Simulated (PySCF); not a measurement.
# C₄H₉Ge₂N: what the fields show

Input file:

```
{"job": {"kind": "uv", "xc": "PBE0", "basis": "def2-SVPD", "nstates": 8, "ntriplets": 3}, "charge": 0, "multiplicity": 1}
C     -2.459842    -1.256669     0.301139
C     -1.290301    -1.000439    -0.261860
Ge    -0.443149     0.758639    -0.264776
C     -1.669351     2.004488     0.543706
N     -2.397067     2.733189     1.044035
C      1.247165     0.808073     0.759361
Ge     2.532333    -0.533392     0.118715
H     -2.898127    -2.243603     0.304681
H     -3.031895    -0.479026     0.784891
H     -0.735526    -1.800709    -0.738286
H     -0.229789     1.279402    -1.669524
H      1.030950     0.630935     1.813456
H      1.684948     1.803623     0.681415
H      3.844368    -0.382908     0.822522
H      2.033798    -1.920221     0.366179
H      2.773887    -0.392439    -1.349582
```

Launched as:

```sh
OMP_NUM_THREADS=1 python probes_run.py task.json out
```

Geometry: GFN2-xTB.

These are results of PBE0/def2-SVPD, SCF density, gas phase (PySCF), not measurements.

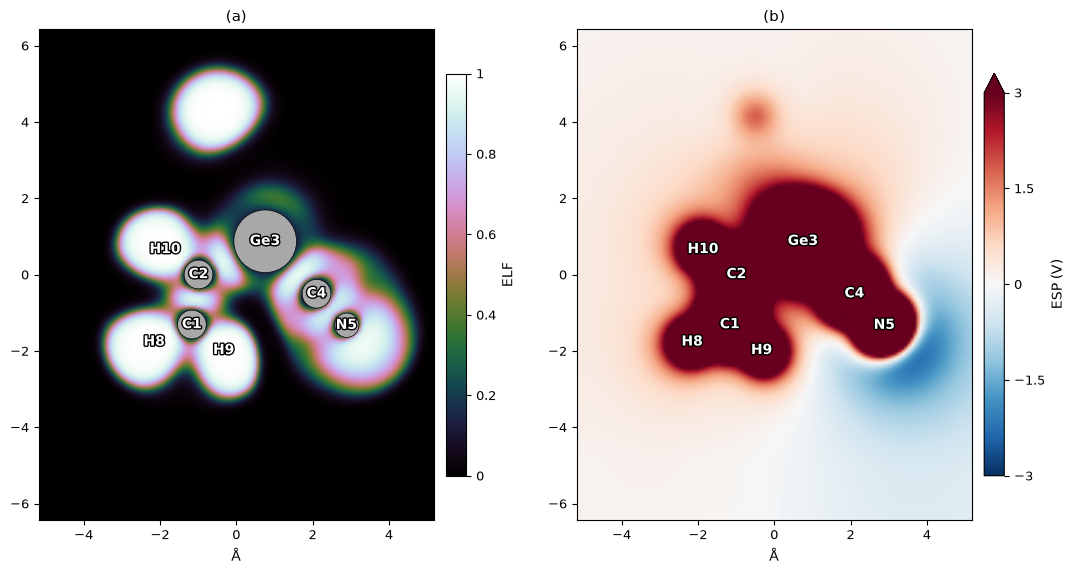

Figure 1. (a) electron localisation function; (b) molecular electrostatic potential on the plane of atoms C2, C1 and H8. Grey discs cover the atomic cores in the ELF map.

Question: Describe what can be read from this map.

Answer: The section cuts through C, Ge, N and H sites. C–N (1.14 Å): the ELF peaks at about 0.85 between the atoms (a short, multiple covalent bond). C–C (1.32 Å): the ELF peaks at about 0.90 between the atoms; a short, multiple covalent bond. C–Ge (1.93 Å): the ELF peaks at about 0.95 in the valence shell of C, 0.7 Å from its nucleus, and is about 0.60 at the midpoint. C–H (1.08 Å): the ELF climbs to about 1 towards the hydrogen, as it does in any bond to H (an ordinary covalent bond to hydrogen). C–Ge (1.95 Å): the ELF peaks at about 0.95 in the valence shell of C, 0.7 Å from its nucleus, and is about 0.70 at the midpoint. The ELF also peaks beside N5, away from the bonds: lone-pair regions. In this plane, outside the dense part of the molecule, the potential is most negative (−2.2 V) near N5.

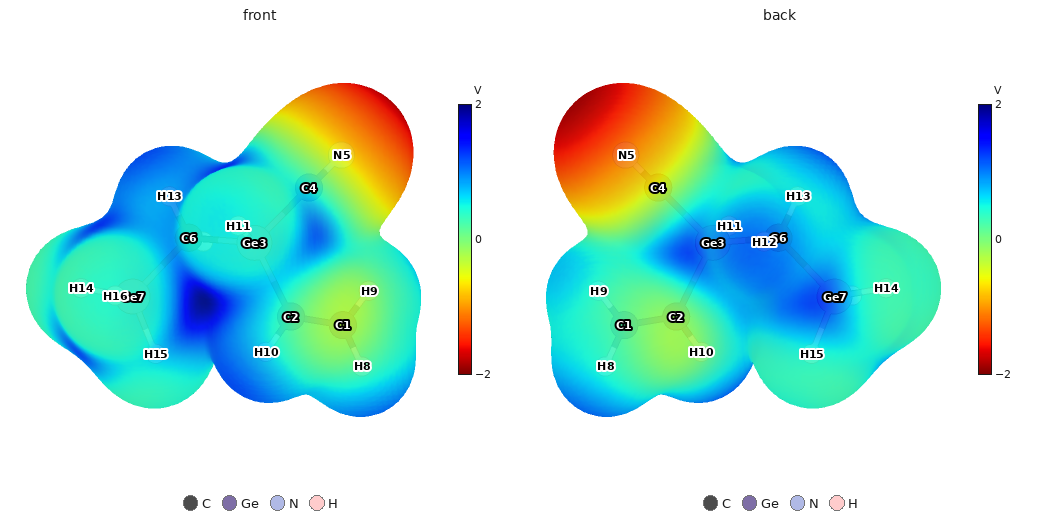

Figure 2. The electrostatic potential painted on the density surface at 0.002 e/bohr³, seen from the front and from behind; red is negative and blue positive.

Question: Describe the electrostatic potential map.

Answer: The most negative region (about −1.8 V) lies over N5, the most positive (about +1.8 V) over Ge3 and Ge7. N5 is a likely acceptor of a hydrogen bond.

Question: How polar is the molecule by this calculation?

Answer: Its dipole moment is 3.80 D.

The TDDFT PBE0/def2-SVPD run behind this (16 atoms in its input) took 67 s of wall time on one thread of Arm Neoverse V2, with a peak memory of 0.98 GiB. The host was shared, so the time is rough.
